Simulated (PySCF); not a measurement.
**C2H3N3: density, localisation and related maps**

```xyz
8

C    -0.8877    0.3151    0.5234
C     0.1875    0.6998   -0.2461
N     0.8351   -0.4647   -0.4701
N     0.2190   -1.4916    0.1085
N    -0.8226   -1.0273    0.7102
H    -1.6898    0.9169    0.9441
H     0.5291    1.6565   -0.6308
H     1.6839   -0.6266   -0.9990
```

Geometry: PBE0-D3(BJ)/def2-SVP.

These are results of PBE0/pcSseg-1, SCF density, gas phase, non-relativistic (PySCF 2.14.0), not measurements.

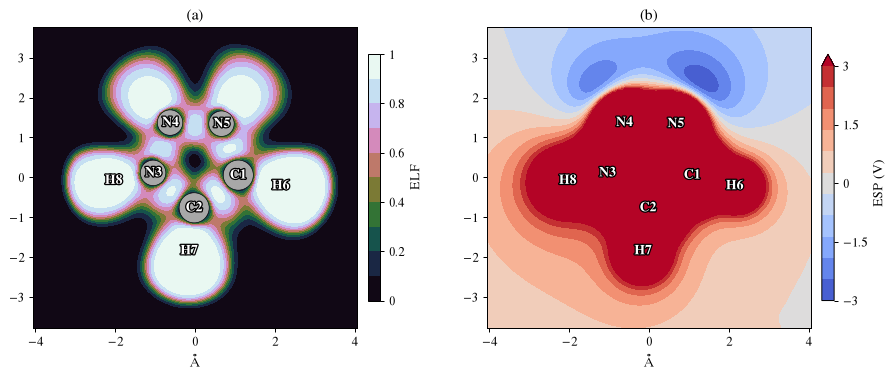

Figure 1. (a) ELF; (b) electrostatic potential on the molecular plane. Grey discs cover the atomic cores in the ELF map.

Q: Interpret the plot.

A: The plane passes through C, N and H nuclei. N–N (1.29 Å): the ELF peaks at about 0.90 between the atoms; a covalent bond. C–N (1.35 Å): the ELF peaks at about 0.90 between the atoms: a covalent bond. C–C (1.38 Å): the ELF peaks at about 0.95 between the atoms; localised, covalent bonding. N–H (1.01 Å): the ELF climbs to about 1 towards the hydrogen, as it does in any bond to H (a covalent bond by its length). N–N (1.33 Å): the ELF peaks at about 0.90 between the atoms (localised, covalent bonding). The ELF also peaks beside N4 and N5, away from the bonds: lone-pair regions. In this plane, outside the dense part of the molecule, the potential is most negative (−2.9 V) near N5.

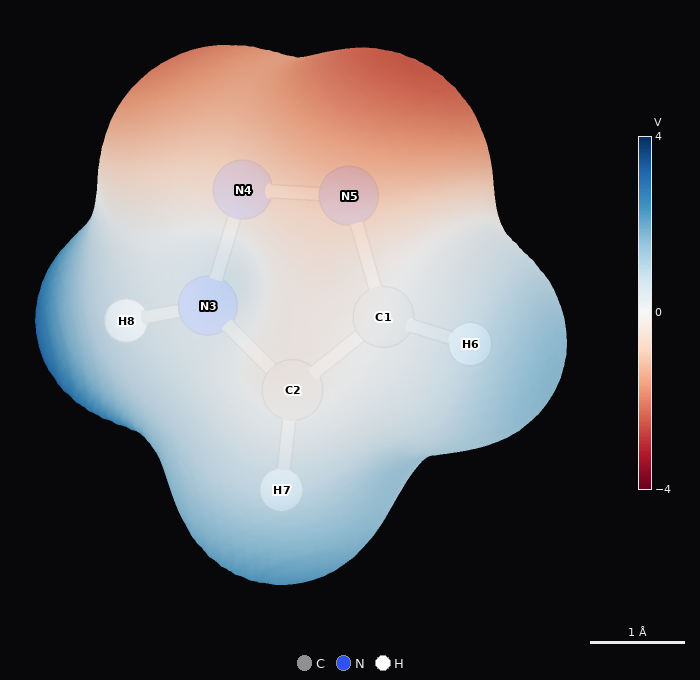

Figure 2. The molecular electrostatic potential painted on the density surface at 0.004 e/bohr³, seen at a tilt; the colour scale runs from red (negative) to blue (positive).

Q: Where is the surface potential most negative and most positive?

A: The most negative region (about −2.4 V, or −55 kcal/mol for a unit charge) lies over N5, the most positive (about +3.5 V, or +81 kcal/mol for a unit charge) over H8. N5 is a likely acceptor of a hydrogen bond.

Q: What dipole moment does the calculation give?

A: Its dipole moment is 4.51 D.

Cost: the PBE0/pcSseg-1 NMR shielding run behind this (8 atoms in its input) took 6.3 s on one thread of Arm Neoverse V2, with a peak memory of 0.48 GiB. The host was shared, so the time is rough.
